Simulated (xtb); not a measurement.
**Si2H5OF (SMILES O[SiH](F)[SiH3]): GFN2-xTB**

What is the vertical singlet–triplet gap of Si2H5OF at GFN2-xTB? 

The calculation is run with xtb 6.7.1.

17 further runs of the same task are left out: 17 set aside as unsound or not needed.

## 1. The system as given

The species is Si2H5OF (9 atoms), meant as a singlet with charge 0. SMILES: `O[SiH](F)[SiH3]`. Geometry: relaxed at PBE0-D4/def2-TZVP. This is one conformer, not always the lowest.

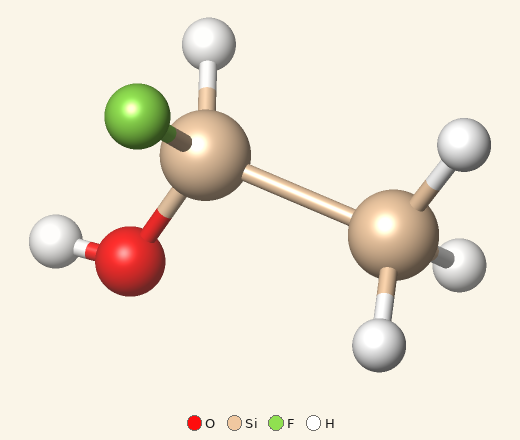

Viewed from a chosen angle; oxygen red, silicon light orange, fluorine green, hydrogen white.

## 2. Energy and gradient at GFN2-xTB

Contents of struc.tmol:

```
$coord
     -0.741717503916     -1.154244716921      3.341224760951  o
     -1.571307272626     -0.303490015615      0.486982422316  si
     -3.355397706886      2.142571480101      0.603578524205  f
      2.144839151450      0.701277364849     -1.685068785329  si
     -1.985157293919     -1.900308590924      4.427628309998  h
     -3.145638107052     -2.296773131870     -0.719229763033  h
      1.509324255739      1.626298302853     -4.261710356256  h
      3.744870261171     -1.597196520534     -1.915993317758  h
      3.567424978069      2.693993563266     -0.309537139214  h
$end
```

Command:

```sh
$ xtb struc.tmol --grad --json --gfn 2 | tee xtb.out
```

What it wrote, shortened:

```text
* xtb version 6.7.1
[...]
          :  # basis functions                  33          :
[...]
          :  # electrons                        26          :
[...]
          :  Hamiltonian                  GFN2-xTB          :
[...]
          :  net charge                          0          :
          :  unpaired electrons                  0          :
[...]
   *** convergence criteria satisfied after 12 iterations ***
[...]
         ::                     SUMMARY                     ::
         :::::::::::::::::::::::::::::::::::::::::::::::::::::
         :: total energy             -14.909377565352 Eh    ::
         :: gradient norm              0.035466857829 Eh/a0 ::
         :: HOMO-LUMO gap              4.594601803359 eV    ::
         ::.................................................::
         :: SCC energy               -14.986898560976 Eh    ::
         :: -> isotropic ES            0.054817487435 Eh    ::
         :: -> anisotropic ES          0.002031122091 Eh    ::
         :: -> anisotropic XC          0.001876819753 Eh    ::
         :: -> dispersion             -0.005079853657 Eh    ::
         :: repulsion energy           0.077520995624 Eh    ::
         :: add. restraining           0.000000000000 Eh    ::
         :: total charge               0.000000000000 e     ::
         :::::::::::::::::::::::::::::::::::::::::::::::::::::
[...]
        13        2.0000           -0.3701027             -10.0710 (HOMO)
        14                         -0.2012542              -5.4764 (LUMO)
[...]
     #   Z          covCN         q      C6AA      α(0)
     1   8 o        1.575    -0.488    22.678     6.426
     2  14 si       3.323     0.517   115.818    21.673
     3   9 f        0.705    -0.289    12.208     4.126
     4  14 si       3.667     0.386   100.233    19.187
     5   1 h        0.810     0.300     0.720     1.332
     6   1 h        0.911    -0.102     5.635     3.713
     7   1 h        0.911    -0.116     6.180     3.889
     8   1 h        0.911    -0.114     6.067     3.853
     9   1 h        0.911    -0.094     5.373     3.626
[...]
     #   Z sym  total        # sym  WBO       # sym  WBO       # sym  WBO
 ---------------------------------------------------------------------------
     1   8 o    2.160 --     2 si   1.174     5 h    0.887
     2  14 si   4.036 --     1 o    1.174     3 f    1.075     6 h    0.874
                             4 si   0.807
     3   9 f    1.168 --     2 si   1.075
     4  14 si   3.588 --     8 h    0.900     7 h    0.897     9 h    0.896
                             2 si   0.807
     5   1 h    0.909 --     1 o    0.887
     6   1 h    0.990 --     2 si   0.874
     7   1 h    0.986 --     4 si   0.897
     8   1 h    0.987 --     4 si   0.900
     9   1 h    0.991 --     4 si   0.896
 ---------------------------------------------------------------------------
[...]
molecular dipole:
                 x           y           z       tot (Debye)
 q only:        0.136      -0.541      -0.058
   full:       -0.125      -0.638       0.212       1.737
molecular quadrupole (traceless):
[...]
          | TOTAL ENERGY              -14.909377565352 Eh   |
          | GRADIENT NORM               0.035466857829 Eh/α |
          | HOMO-LUMO GAP               4.594601803359 eV   |
           -------------------------------------------------
[...]
```

Standard error:

```text
normal termination of xtb
```

It took 0.029 s on 1 thread of AMD EPYC 9R45 (Zen 5), shared host.

## 3. The triplet, same level

Contents of mol.xyz:

```xyz
9

O     -0.39250    -0.61080     1.76810
Si    -0.83150    -0.16060     0.25770
F     -1.77560     1.13380     0.31940
Si     1.13500     0.37110    -0.89170
H     -1.05050    -1.00560     2.34300
H     -1.66460    -1.21540    -0.38060
H      0.79870     0.86060    -2.25520
H      1.98170    -0.84520    -1.01390
H      1.88780     1.42560    -0.16380
```

Command:

```sh
$ xtb mol.xyz --grad --uhf 2 --gfn 2 | tee xtb.out
```

What it wrote, shortened:

```text
* xtb version 6.7.1
[...]
          :  # basis functions                  33          :
[...]
          :  # electrons                        26          :
[...]
          :  Hamiltonian                  GFN2-xTB          :
[...]
          :  net charge                          0          :
          :  unpaired electrons                  2          :
[...]
   *** convergence criteria satisfied after 16 iterations ***
[...]
         ::                     SUMMARY                     ::
         :::::::::::::::::::::::::::::::::::::::::::::::::::::
         :: total energy             -14.739367330727 Eh    ::
         :: gradient norm              0.039640722988 Eh/a0 ::
         :: HOMO-LUMO gap              0.382078082434 eV    ::
         ::.................................................::
         :: SCC energy               -14.816888326354 Eh    ::
         :: -> isotropic ES            0.049783076919 Eh    ::
         :: -> anisotropic ES          0.000645934721 Eh    ::
         :: -> anisotropic XC         -0.006046887734 Eh    ::
         :: -> dispersion             -0.004859128348 Eh    ::
         :: repulsion energy           0.077520995627 Eh    ::
         :: add. restraining           0.000000000000 Eh    ::
         :: total charge              -0.000000000028 e     ::
         :::::::::::::::::::::::::::::::::::::::::::::::::::::
[...]
        14        0.9994           -0.1893169              -5.1516 (HOMO)
        15        0.0006           -0.1752758              -4.7695 (LUMO)
[...]
     #   Z          covCN         q      C6AA      α(0)
     1   8 O        1.575    -0.488    22.684     6.427
     2  14 Si       3.323     0.479   116.925    21.776
     3   9 F        0.705    -0.285    12.159     4.117
     4  14 Si       3.667     0.322   101.887    19.344
     5   1 H        0.810     0.293     0.742     1.353
     6   1 H        0.911    -0.027     3.571     2.956
     7   1 H        0.911    -0.106     5.778     3.760
     8   1 H        0.911    -0.104     5.725     3.743
     9   1 H        0.911    -0.084     5.043     3.513
[...]
          | TOTAL ENERGY              -14.739367330727 Eh   |
          | GRADIENT NORM               0.039640722988 Eh/α |
          | HOMO-LUMO GAP               0.382078082434 eV   |
           -------------------------------------------------
[...]
```

Standard error:

```text
normal termination of xtb
```

It took 0.029 s on 1 thread of AMD EPYC 9R45 (Zen 5), shared host.

## 4. Summary of results

At GFN2-xTB:

| quantity | value |
| --- | --- |
| singlet: total energy | -14.90938 Eh |
| singlet: dipole moment | 1.74 D |
| singlet: HOMO energy | -10.07 eV |
| singlet: LUMO energy | -5.48 eV |
| singlet: HOMO–LUMO gap | 4.59 eV |
| singlet: dispersion energy | -13.34 kJ/mol |
| singlet: largest force on an atom | 1.298 eV/Å |
| singlet: mean polarisability (D4 model) | 67.8 bohr³ |
| triplet: total energy | -14.73937 Eh |
| triplet: dipole moment | 1.99 D |
| triplet: HOMO energy (partly filled) | -5.15 eV |
| triplet: LUMO energy | -4.77 eV |
| triplet: dispersion energy | -12.76 kJ/mol |
| triplet: largest force on an atom | 1.096 eV/Å |
| triplet: mean polarisability (D4 model) | 67.0 bohr³ |
| vertical energy of the triplet above the singlet | 4.626 eV |

In words: The method runs without spin polarisation, so open shells lack the exchange term that lowers high spin: such gaps come out too high and can have the wrong sign. The largest force (singlet) is 1.30 eV/Å: the shape isn't a stationary point for this species at this level. At this shape the triplet lies 4.63 eV (107 kcal/mol) above the singlet. Mulliken charges (singlet) run from -0.49 on O1 to +0.52 on Si2.
